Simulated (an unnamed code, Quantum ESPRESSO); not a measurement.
# Conductance against width: vacuum gaps between two Pt(100) faces, part 3 of 5

How fast does transmission decay with width? The series: vacuum gaps between two Pt(100) faces.

Quantum ESPRESSO 7.5; plane-wave DFT, LDA, GBRV ultrasoft pseudopotentials; cross-check by the unnamed code with PAW datasets.

So far. Step 2 (Self-consistent run, 3.5 Å): The run needed 14 iterations to bring the estimated error under 1e-07 Ry; the largest force on any atom, held or free, is 0.53 eV/Å. Step 3 (Transmission with pwcond.x, 3.5 Å): The run is unpolarised; a magnetic state was not tried, may lie lower and would change T.

## 4. The same in the unnamed code, 3.5 Å

As a check, the same structure is run in the unnamed code.

Level of this step: plane-wave DFT, LDA, unnamed-code PAW (unnamed code).

Input file input.yaml:

```yaml
crystal:
  lattice:
    - [2.8072139213, 0.0, 0.0]
    - [0.0, 2.8072139213, 0.0]
    - [0.0, 0.0, 33.275]
  atoms:
    - { symbol: Pt, position: [0.0, 0.0, 0.0] }
    - { symbol: Pt, position: [0.5, 0.5, 0.0596543952] }
    - { symbol: Pt, position: [0.0, 0.0, 0.1193087904] }
    - { symbol: Pt, position: [0.5, 0.5, 0.1789631856] }
    - { symbol: Pt, position: [0.0, 0.0, 0.2386175808] }
    - { symbol: Pt, position: [0.5, 0.5, 0.298271976] }
    - { symbol: Pt, position: [0.0, 0.0, 0.3579263712] }
    - { symbol: Pt, position: [0.5, 0.5, 0.4175807663] }
    - { symbol: Pt, position: [0.0, 0.0, 0.5227648385] }
    - { symbol: Pt, position: [0.5, 0.5, 0.5824192337] }
    - { symbol: Pt, position: [0.0, 0.0, 0.6420736288] }
    - { symbol: Pt, position: [0.5, 0.5, 0.701728024] }
    - { symbol: Pt, position: [0.0, 0.0, 0.7613824192] }
    - { symbol: Pt, position: [0.5, 0.5, 0.8210368144] }
    - { symbol: Pt, position: [0.0, 0.0, 0.8806912096] }
    - { symbol: Pt, position: [0.5, 0.5, 0.9403456048] }
kpoints:
  mp_grid: { grid: [8, 8, 1] }
hamiltonian:
  xc: lda
scf:
  occupations: { method: fermi_dirac, width: 0.1 }
  convergence: { dr2_threshold: 1.0e-08 }
output:
  transmission: { leads: [[0, 2]], e_range: [-0.4, 0.4], de: 0.4, kmesh: [8, 8] }
  write_potential: true
  write_density: true
  volumetric_format: npy
  elf: true
```

Launch:

```bash
$ dft run input.yaml --threads 4 --pin off --max-ram 16384MiB --backend cpu --events-out ev --progress --plain --runs-dir out
```

Numbers of over 12 decimals in the logs are rounded to 6 here.

The program printed:

```text
Engine: dft, aarch64-unknown-linux-gnu
Pseudopotentials: kind: paw
Pseudopotential: Pt, paw, valence charge 18, recommended cutoff 420 eV (normal), Pt.paw
Functional definition: SPW92
  exchange = slater_x
  correlation = pw_c
Crystal: 16 atoms, lattice volume = 262.222 Å³
Basis set: ecut = 420 eV, 5195 PW (Γ)
Bands: 173, of which v1, the nominal top of the filled ones, is band 144 counted from 1 (143 counted from 0)
Symmetry: 16 space group operations
Space group: P4/nmm (ITA 129), of the structure as read, at distance tolerance 6.4e-5 Å
k-points: 15 of 64
Non-local potential: Pt, projectors of the file, l = 0: 3, l = 1: 2, l = 2: 2, l = 3: 1
PAW form: soft (Blöchl's): semilocal exchange-correlation on the pseudo side does not see the compensation charge
PAW frozen core: Pt, regenerated for the run's functional, and the local potential with it (the file was generated under x = pbe(κ = 0.804, μ = 0.219515), c = pbe(β = 0.066725))
PAW one-centre angular grid: Pt, 590 points (default); XC on 64 Gauss nodes
Initial density: superposition of atomic densities (neutral atoms: chi_scale 0, normalization atom), corrected by the library's trained network
Initial wavefunctions: pseudopotential atomic-orbital guess
Functional: x = slater, c = lda
SCF iter   1: F=—  HF=-195917.499114 eV  |F-HF|=—  |Δ(HF+E_count)|=         —  Δρ=1.52e-2  dr2=3.04e1  ethr=1.77e-3  ⟨swp⟩=5.2  Hψ=8533  notcnv=0  defer=101
preconditioner: auto → LDOS  [metal: Δε(μ)=0.010 eV  Ē_g=8.082 eV  σ=0.100 eV  W_gap=0.02  n_scr=96 (ndim 8)  ℏωp=29.0 eV  f_vac=0.019  D(μ)=29.48/eV (n_scr^D=370)  β→1.0]
SCF iter   2: F=—  HF=-195917.424823 eV  |F-HF|=—  |Δ(HF+E_count)|=   7.43e-2  Δρ=5.53e-3  dr2=1.62e-1  ethr=1.77e-3  ⟨swp⟩=1.0  Hψ=2985  notcnv=0  defer=123
SCF iter   3: F=—  HF=-195917.408329 eV  |F-HF|=—  |Δ(HF+E_count)|=   1.65e-2  Δρ=2.87e-3  dr2=2.44e-2  ethr=5.61e-5  ⟨swp⟩=2.7  Hψ=4669  notcnv=0  defer=149
SCF iter   4: F=—  HF=-195917.401728 eV  |F-HF|=—  |Δ(HF+E_count)|=   6.60e-3  Δρ=3.32e-4  dr2=1.71e-3  ethr=8.48e-6  ⟨swp⟩=2.0  Hψ=3556  notcnv=0  defer=149
SCF iter   5: F=—  HF=-195917.401659 eV  |F-HF|=—  |Δ(HF+E_count)|=   6.89e-5  Δρ=1.82e-4  dr2=3.85e-4  ethr=5.95e-7  ⟨swp⟩=1.5  Hψ=2430  notcnv=0  defer=149
SCF iter   6: F=—  HF=-195917.401664 eV  |F-HF|=—  |Δ(HF+E_count)|=   5.75e-6  Δρ=9.40e-5  dr2=8.10e-5  ethr=1.34e-7  ⟨swp⟩=1.8  Hψ=2649  notcnv=0  defer=149
SCF iter   7: F=—  HF=-195917.401646 eV  |F-HF|=—  |Δ(HF+E_count)|=   1.87e-5  Δρ=4.66e-5  dr2=2.22e-5  ethr=2.81e-8  ⟨swp⟩=1.7  Hψ=2490  notcnv=0  defer=149
SCF iter   8: F=—  HF=-195917.400722 eV  |F-HF|=—  |Δ(HF+E_count)|=   9.24e-4  Δρ=1.74e-5  dr2=3.53e-6  ethr=7.70e-9  ⟨swp⟩=1.5  Hψ=2526  notcnv=0  defer=149
SCF iter   9: F=—  HF=-195917.400722 eV  |F-HF|=—  |Δ(HF+E_count)|=   2.14e-7  Δρ=7.13e-6  dr2=5.77e-7  ethr=1.23e-9  ⟨swp⟩=1.9  Hψ=2991  notcnv=0  defer=149
SCF iter  10: F=—  HF=-195917.400722 eV  |F-HF|=—  |Δ(HF+E_count)|=   2.37e-8  Δρ=2.27e-6  dr2=7.99e-8  ethr=2.00e-10  ⟨swp⟩=1.7  Hψ=2790  notcnv=0  defer=149
SCF iter  11: F=—  HF=-195917.400722 eV  |F-HF|=—  |Δ(HF+E_count)|=   4.45e-9  Δρ=8.47e-7  dr2=1.16e-8  ethr=2.78e-11  ⟨swp⟩=1.9  Hψ=3073  notcnv=0  defer=149
SCF iter  12: F=-195917.400722 eV  HF=-195917.400722 eV  |F-HF|=8.44e-10  |Δ(HF+E_count)|=  4.37e-10  Δρ=4.19e-7  dr2=8.73e-10  ethr=3.47e-12  ⟨swp⟩=8.3  Hψ=6158  notcnv=0
SCF 1 converged in 12 iterations: F = -195917.400722 eV  dr2 = 8.73e-10
  greatest PAW one-centre occupation: 1.000 electrons in one spin orbital (limit 2), on the Pt atom at site 10 (counted from 0), in its partial waves of l = 0
transmission: 96 of 960 steps passed
transmission: 192 of 960 steps passed
[...]
transmission: 960 of 960 steps passed
SCF converged after 12 iterations
Free energy (F): -195917.400722 eV
Harris-Foulkes:  -195917.400722 eV  (|F-HF|=8.44e-10)
Internal energy: -195916.433074 eV  (E = F + TS)
E sigma→0 (E₀):  -195916.916898 eV
Entropy (-TS):   -0.967647 eV (-60.478 meV/atom)
Fermi energy:    20.589622 eV
--- Per-component energies (eV) ---
  E_band       = -2792.614623
  E_kinetic    = 10184.990891
  E_local      = -35870.649591  (includes V_loc(G=0)·N_el)
  E_nonlocal   = 3311.380126
  E_hartree    = 14561.429038
  E_xc         = -4153.735284
  E_vxc        = -4827.550367  (∫ρ·V_xc dr)
  E_paw        = -146839.754865  (= ΣΔE_a)
  E_vpaw       = -4713.646163  (= ΣTr[D̂ρ^β])
  E_aug_tail   = 0.002849  (compensation charges beyond the density's cutoff)
  E_ewald      = -37117.518150
  E_core_change = 7.421911  (= ΣΔE_core)
  E_smearing   = -0.967647  (= −TS)
  E_closure    = 0.000000  (closes the sum)
  Σ components = -195917.400722   (vs F -195917.400722, Δ=0.00e0)
--- Band table (eV; the first three rows and the last of 15) ---
  k-point 0: bands = [... 140 lower, 20.1000, 20.1000, 20.1285, 20.2711, 20.4039, 20.4059, 20.4059, 20.5137, ... 25 higher]
  k-point 1: bands = [... 140 lower, 19.8066, 19.9576, 20.0350, 20.1446, 20.2467, 20.2872, 20.3430, 20.3717, ... 25 higher]
  k-point 2: bands = [... 140 lower, 19.8524, 20.0310, 20.1143, 20.1847, 20.2615, 20.4316, 20.4819, 20.5960, ... 25 higher]
  k-point 14: bands = [... 140 lower, 21.0850, 21.0850, 21.5864, 21.5864, 22.6483, 22.6483, 23.3600, 23.3600, ... 25 higher]
--- Transmission ---
  basis      : 69 plane waves across, 64 finite elements along
  points     : 15, standing for a mesh of 8 x 8
  energies   : 3 from -0.400000 to 0.400000 eV about the Fermi level, 0.400000 eV apart; the leads are filled to 0.000000 eV, and channels, transmission and decay are at 0.000000 eV
  crystal 0  : Pt2, at the sites [0, 2], period 3.9700 Å, over 31.76 Å; its Hamiltonian steps by up to 2.3 meV
    offset         : up to 0.0000 Å between an atom of the period and one for which it stands
    channels       : 2.375000e0 a spin
    conductance    : none, the energies end too early or step too widely for 300 K: set another output.transmission.e_range or a lower de, or, where they end at an eighth of basis.ecutwfc, a higher one
    slowest decay  : 0.0674 /Å at (0.5000, 0.3750)
  junction   : crystal 0 to crystal 0, -0.29 to 29.01 Å
    transmission   : 5.149278e-1 a spin
    conductance    : none, the energies end too early or step too widely for 300 K: set another output.transmission.e_range or a lower de, or, where they end at an eighth of basis.ecutwfc, a higher one
```

Wall time 21 s (4 threads of Arm Neoverse V1, shared host); peak memory 1.2 GiB; 77 s of CPU time.

Read from the output:

```
free energy                                  : -195917.4007 eV
energy at zero smearing                      : -195916.9169 eV
smearing term TS                             : 0.9676 eV
Fermi energy                                 : 20.59 eV
symmetry operations                          : 16
transmission at the Fermi level, one spin    : 0.5149
step of the lead's Hamiltonian over a period : 2.3 meV
```

Per spin; mean over the k mesh across the current. Transmission, zone mean against energy, zero at the Fermi level:

```tsv
energy (eV)	transmission, zone mean
-0.400	0.733
0.000	0.515
0.400	0.447
```

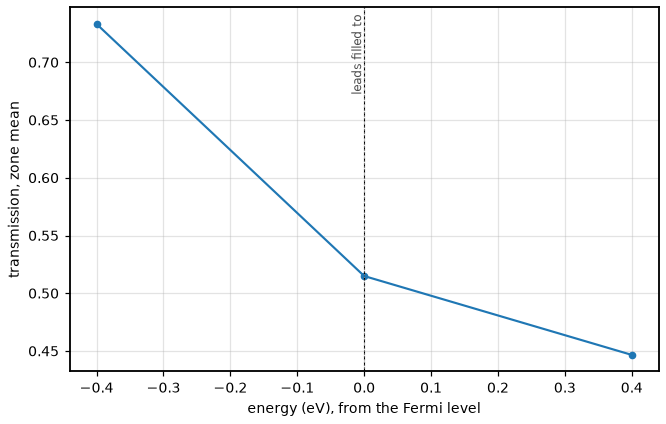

Transmission, zone mean against energy.

Per spin; mean over the k mesh across the current. The open channels, zone mean by energy, zero at the Fermi level:

```tsv
energy (eV)	open channels, zone mean
-0.400	2.75
0.000	2.38
0.400	1.08
```

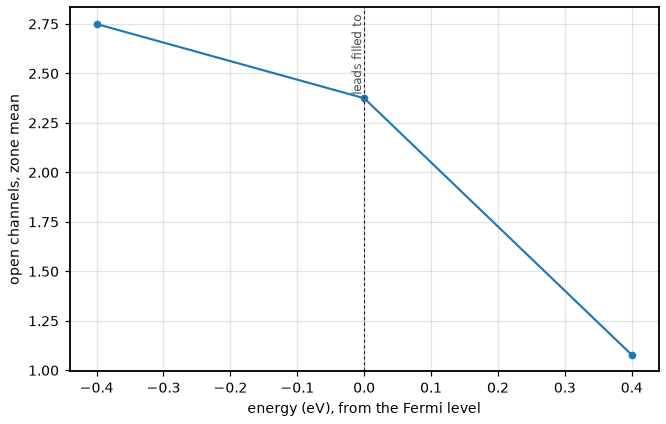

Open channels, zone mean against energy.

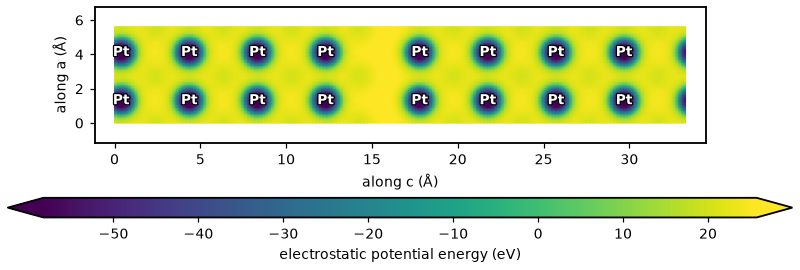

Electrostatic potential energy in the ca plane at fractional y = 0.000, with atoms of Pt within 0.2 Å of it. With pseudopotentials it is smooth inside the atoms' cores, unlike the true potential. The map starts off the cell's origin, so that atoms lie inside it.

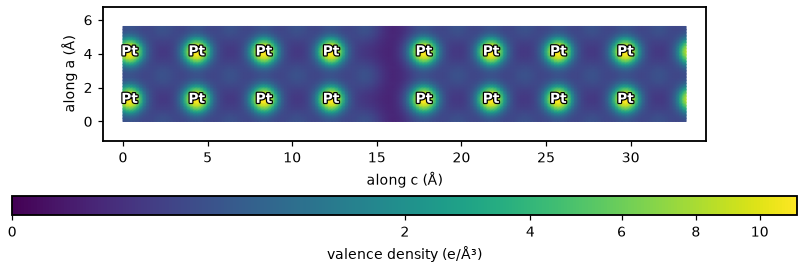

Valence density in the ca plane at fractional y = 0.000, with atoms of Pt within 0.2 Å of it. It is the smooth field of the valence electrons, not physical close to the nuclei. The map starts off the cell's origin, so that atoms lie inside it. The colour scale is stretched toward low values.

The unnamed code finds T = 0.515 against pwcond's 0.517.

## 5. Ground state, 4.5 Å

Level of this step: plane-wave DFT, LDA, GBRV ultrasoft pseudopotentials (Quantum ESPRESSO 7.5).

Input file j1.scf.in:

```
&control
  prefix = 'j1.scf'
  outdir = './out'
  pseudo_dir = './pseudo'
  calculation = 'scf'
  tprnfor = .true.
/
&system
  ibrav = 0
  nat = 16
  ntyp = 1
  ecutwfc = 40
  ecutrho = 200
  occupations = 'smearing'
  smearing = 'mv'
  degauss = 0.01
/
&electrons
  conv_thr = 1e-07
  mixing_beta = 0.25
  electron_maxstep = 120
  mixing_mode = 'local-TF'
/
ATOMIC_SPECIES
  Pt  195.0840  pt_lda_v1.4.uspp.F.UPF
CELL_PARAMETERS angstrom
  2.80721392131059 0.00000000000000 0.00000000000000
  0.00000000000000 2.80721392131059 0.00000000000000
  0.00000000000000 0.00000000000000 34.27500000000000
ATOMIC_POSITIONS crystal
  Pt  0.000000000000 0.000000000000 0.000000000000
  Pt  0.500000000000 0.500000000000 0.057913931437
  Pt  0.000000000000 0.000000000000 0.115827862874
  Pt  0.500000000000 0.500000000000 0.173741794311
  Pt  0.000000000000 0.000000000000 0.231655725748
  Pt  0.500000000000 0.500000000000 0.289569657185
  Pt  0.000000000000 0.000000000000 0.347483588621
  Pt  0.500000000000 0.500000000000 0.405397520058
  Pt  0.000000000000 0.000000000000 0.536688548505
  Pt  0.500000000000 0.500000000000 0.594602479942
  Pt  0.000000000000 0.000000000000 0.652516411379
  Pt  0.500000000000 0.500000000000 0.710430342815
  Pt  0.000000000000 0.000000000000 0.768344274252
  Pt  0.500000000000 0.500000000000 0.826258205689
  Pt  0.000000000000 0.000000000000 0.884172137126
  Pt  0.500000000000 0.500000000000 0.942086068563
K_POINTS automatic
  8 8 1 0 0 0
```

Launch:

```bash
$ OMP_NUM_THREADS=1 mpirun -n 4 pw.x -nk 4 -in j1.scf.in > j1.scf.out
```

The program printed:

```text
[banner, memory and clock lines left out]
Program PWSCF v.7.5 starts
[...]
Message from routine setup:
[...]
number of electrons       =       256.00
     number of Kohn-Sham states=          154
     kinetic-energy cutoff     =      40.0000  Ry
     charge density cutoff     =     200.0000  Ry
[...]
number of k points=    15  Marzari-Vanderbilt smearing, width (Ry)=  0.0100
[...]
Dense  grid:    86831 G-vectors     FFT dimensions: (  24,  24, 300)
[...]
negative rho (up, down):  3.036E+00 0.000E+00
     Starting wfcs are  192 randomized atomic wfcs
[...]
negative rho (up, down):  2.887E+00 0.000E+00
[...]
estimated scf accuracy    <      29.51736762 Ry
[...]
negative rho (up, down):  2.664E+00 0.000E+00
[...]
estimated scf accuracy    <      12.38340212 Ry
[...]
negative rho (up, down):  2.778E+00 0.000E+00
[...]
estimated scf accuracy    <       2.15273645 Ry
[...]
negative rho (up, down):  2.650E+00 0.000E+00
[...]
estimated scf accuracy    <      10.86305192 Ry
[...]
negative rho (up, down):  2.738E+00 0.000E+00
[...]
estimated scf accuracy    <       1.10307132 Ry
[...]
negative rho (up, down):  2.754E+00 0.000E+00
[...]
estimated scf accuracy    <       0.83645922 Ry
[...]
negative rho (up, down):  2.795E+00 0.000E+00
[...]
estimated scf accuracy    <       0.00545947 Ry
[...]
negative rho (up, down):  2.816E+00 0.000E+00
[...]
estimated scf accuracy    <       0.03617318 Ry
[...]
negative rho (up, down):  2.819E+00 0.000E+00
[...]
estimated scf accuracy    <       0.04811849 Ry
[...]
negative rho (up, down):  2.819E+00 0.000E+00
[...]
estimated scf accuracy    <       0.00408293 Ry
[...]
negative rho (up, down):  2.819E+00 0.000E+00
[...]
estimated scf accuracy    <       0.00001154 Ry
[...]
negative rho (up, down):  2.819E+00 0.000E+00
[...]
estimated scf accuracy    <       0.00023661 Ry
[...]
negative rho (up, down):  2.819E+00 0.000E+00
[...]
estimated scf accuracy    <       0.00000407 Ry
[...]
negative rho (up, down):  2.819E+00 0.000E+00
[...]
estimated scf accuracy    <       0.00000092 Ry
[...]
negative rho (up, down):  2.819E+00 0.000E+00
[...]
estimated scf accuracy    <       0.00000025 Ry
[...]
negative rho (up, down):  2.819E+00 0.000E+00
[...]
the Fermi energy is    19.0732 ev
!    total energy              =   -3372.62070603 Ry
     estimated scf accuracy    <          9.1E-09 Ry
     smearing contrib. (-TS)   =      -0.00017259 Ry
     internal energy E=F+TS    =   -3372.62053344 Ry
[...]
one-electron contribution =   -2122.60792758 Ry
     hartree contribution      =    1264.43737748 Ry
     xc contribution           =    -907.55962386 Ry
     ewald contribution        =   -1606.89035948 Ry
     convergence has been achieved in  16 iterations
     negative rho (up, down):  2.819E+00 0.000E+00
[...]
Total force =     0.062738     Total SCF correction =     0.000397
[...]
```

This step gave:

```
free energy  : -45886.8423 eV
Fermi energy : 19.07 eV
```

## 6. Transmission with pwcond.x, 4.5 Å

Input file j1.cond.in:

```
&inputcond
  outdir = './out'
  prefixt = 'j1.scf'
  tran_file = 'j1.cond.dat'
  bdl = 2.8284271247
  bds = 12.2096145719
  ikind = 1
  ewind = 4.0
  epsproj = 1e-05
  nz1 = 7
  energy0 = 0.4
  denergy = -0.4
/
15
  0.00000000 0.00000000 0.01562500
  0.00000000 0.12500000 0.06250000
  0.00000000 0.25000000 0.06250000
  0.00000000 0.37500000 0.06250000
  0.00000000 0.50000000 0.03125000
  0.12500000 0.12500000 0.06250000
  0.12500000 0.25000000 0.12500000
  0.12500000 0.37500000 0.12500000
  0.12500000 0.50000000 0.06250000
  0.25000000 0.25000000 0.06250000
  0.25000000 0.37500000 0.12500000
  0.25000000 0.50000000 0.06250000
  0.37500000 0.37500000 0.06250000
  0.37500000 0.50000000 0.06250000
  0.50000000 0.50000000 0.01562500
3
```

Launch:

```bash
$ OMP_NUM_THREADS=1 mpirun -n 4 pwcond.x -in j1.cond.in > j1.cond.out
```

The program printed:

```text
[banner, memory and clock lines left out]
Program PWCOND v.7.5 starts
[citation notice left out]

[...]
./out/j1.scf.save/

[...]
negative rho (up, down):  2.819E+00 0.000E+00
     Reading collected, re-writing distributed wavefunctions

===== INPUT FILE containing all the regions =====

     GEOMETRY:

     lattice parameter (alat)  =       5.3049  a.u.
     the volume                =    1822.7415 (a.u.)^3
     the cross section         =      28.1416 (a.u.)^2
     l of the unit cell        =      12.2096 (alat)
[...]
2 -->     3     0.00000     0.00000
    2 -->     4     0.00000     0.00000
   Total T_j, R_j =    0.00207  0.99793

    3 -->     1     0.00000     0.00000
    3 -->     2     0.00000     0.00000
    3 -->     3     0.00324     0.99676
    3 -->     4     0.00000     0.00000
   Total T_j, R_j =    0.00324  0.99676

    4 -->     1     0.00000     0.00000
    4 -->     2     0.00000     0.00000
    4 -->     3     0.00000     0.00000
    4 -->     4     0.00325     0.99675
   Total T_j, R_j =    0.00325  0.99675

E-Ef(ev), T(x2 spins) =   -0.4000000   0.0212735
   T_tot     0.40000      0.20402E+00
   T_tot     0.00000      0.24327E+00
   T_tot    -0.40000      0.35591E+00

[...]
```

Read from the output:

```
transmission at the Fermi level, one spin : 0.1216
conductance                               : 0.1216 G₀
```

Per spin; mean over the k mesh across the current. The transmission, zone mean by energy, zero at the Fermi level:

```tsv
energy (eV)	transmission, zone mean
-0.400	0.178
0.000	0.122
0.400	0.102
```

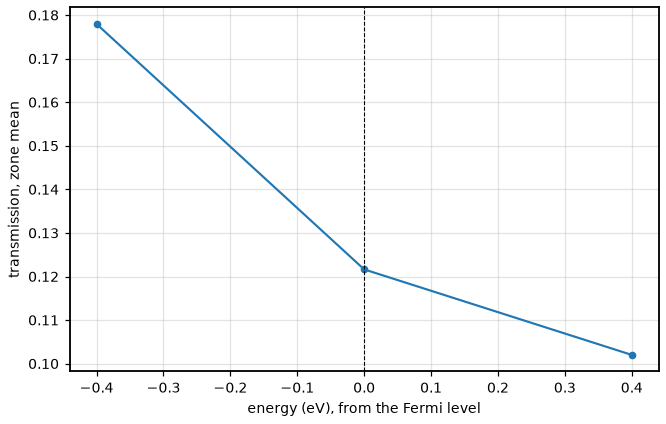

Transmission, zone mean against energy.

The run is unpolarised; a magnetic state was not tried, may lie lower and would change T.

T goes from 0.517 to 0.122, a factor of 4.2.

## 7. The same in the unnamed code, 4.5 Å

Level of this step: plane-wave DFT, LDA, unnamed-code PAW (unnamed code).

Input file input.yaml:

```yaml
crystal:
  lattice:
    - [2.8072139213, 0.0, 0.0]
    - [0.0, 2.8072139213, 0.0]
    - [0.0, 0.0, 34.275]
  atoms:
    - { symbol: Pt, position: [0.0, 0.0, 0.0] }
    - { symbol: Pt, position: [0.5, 0.5, 0.0579139314] }
    - { symbol: Pt, position: [0.0, 0.0, 0.1158278629] }
    - { symbol: Pt, position: [0.5, 0.5, 0.1737417943] }
    - { symbol: Pt, position: [0.0, 0.0, 0.2316557257] }
    - { symbol: Pt, position: [0.5, 0.5, 0.2895696572] }
    - { symbol: Pt, position: [0.0, 0.0, 0.3474835886] }
    - { symbol: Pt, position: [0.5, 0.5, 0.4053975201] }
    - { symbol: Pt, position: [0.0, 0.0, 0.5366885485] }
    - { symbol: Pt, position: [0.5, 0.5, 0.5946024799] }
    - { symbol: Pt, position: [0.0, 0.0, 0.6525164114] }
    - { symbol: Pt, position: [0.5, 0.5, 0.7104303428] }
    - { symbol: Pt, position: [0.0, 0.0, 0.7683442743] }
    - { symbol: Pt, position: [0.5, 0.5, 0.8262582057] }
    - { symbol: Pt, position: [0.0, 0.0, 0.8841721371] }
    - { symbol: Pt, position: [0.5, 0.5, 0.9420860686] }
kpoints:
  mp_grid: { grid: [8, 8, 1] }
hamiltonian:
  xc: lda
scf:
  occupations: { method: fermi_dirac, width: 0.1 }
  convergence: { dr2_threshold: 1.0e-08 }
output:
  transmission: { leads: [[0, 2]], e_range: [-0.4, 0.4], de: 0.4, kmesh: [8, 8] }
  write_potential: true
  write_density: true
  volumetric_format: npy
```

Launch:

```bash
$ dft run input.yaml --threads 4 --pin off --max-ram 16384MiB --backend cpu --events-out ev --progress --plain --runs-dir out
```

The program printed:

```text
[...]
Crystal: 16 atoms, lattice volume = 270.102 Å³
Basis set: ecut = 420 eV, 5351 PW (Γ)
Bands: 173, of which v1, the nominal top of the filled ones, is band 144 counted from 1 (143 counted from 0)
Symmetry: 16 space group operations
[...]
k-points: 15 of 64
[...]
k-point 14: bands = [... 140 lower, 20.3197, 20.3197, 20.8270, 20.8270, 21.9010, 21.9010, 22.5427, 22.5427, ... 25 higher]
--- Transmission ---
  basis      : 69 plane waves across, 64 finite elements along
  points     : 15, standing for a mesh of 8 x 8
[...]
channels       : 2.375000e0 a spin
[...]
slowest decay  : 0.0675 /Å at (0.5000, 0.3750)
  junction   : crystal 0 to crystal 0, -0.29 to 30.01 Å
    transmission   : 1.208438e-1 a spin
[...]
[key lines of the parts left out:]
SCF converged after 12 iterations
Free energy (F): -195917.032936 eV
Fermi energy:    19.816302 eV
```

The job ended after 22 s (4 threads; peak memory 1.3 GiB; 79 s of CPU time).

Read from the output:

| Quantity | Value |
| --- | --- |
| free energy | -195917.0329 eV |
| energy at zero smearing | -195916.5535 eV |
| smearing term TS | 0.9588 eV |
| Fermi energy | 19.82 eV |
| transmission at the Fermi level, one spin | 0.1208 |
| step of the lead's Hamiltonian over a period | 2.7 meV |

Per spin; mean over the k mesh across the current. Transmission, zone mean against energy, zero at the Fermi level:

```tsv
energy (eV)	transmission, zone mean
-0.400	0.177
0.000	0.121
0.400	0.103
```

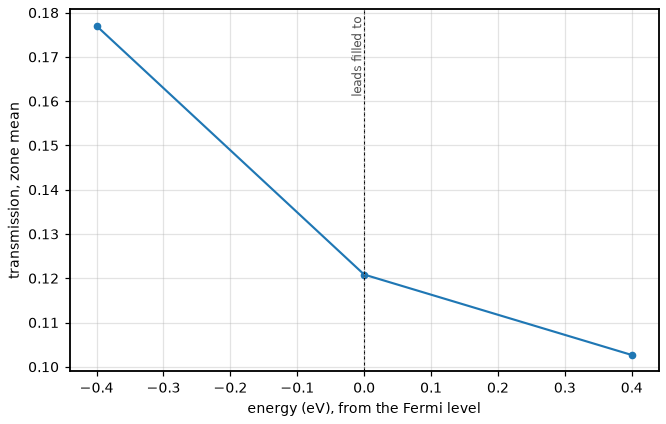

Transmission, zone mean, plotted against energy.

The unnamed code finds T = 0.121 against pwcond's 0.122.

(Part 3 of 5 ends here.)

[Logs are printed without paths, hosts, clocks, repeated set-up lines and the standing remarks that a program may print on its own settings, such as how far it seeks lower states.]

[Hosts, paths, dates, database ids (printed as entryN), source tags and the programs' standing remarks are cut or masked in the printed files.]

[Maps of the electrostatic potential energy from the unnamed code leave out the sawtooth potential of an applied field or a dipole correction, so their vacuum need not be flat; planar profiles and work functions include it.]
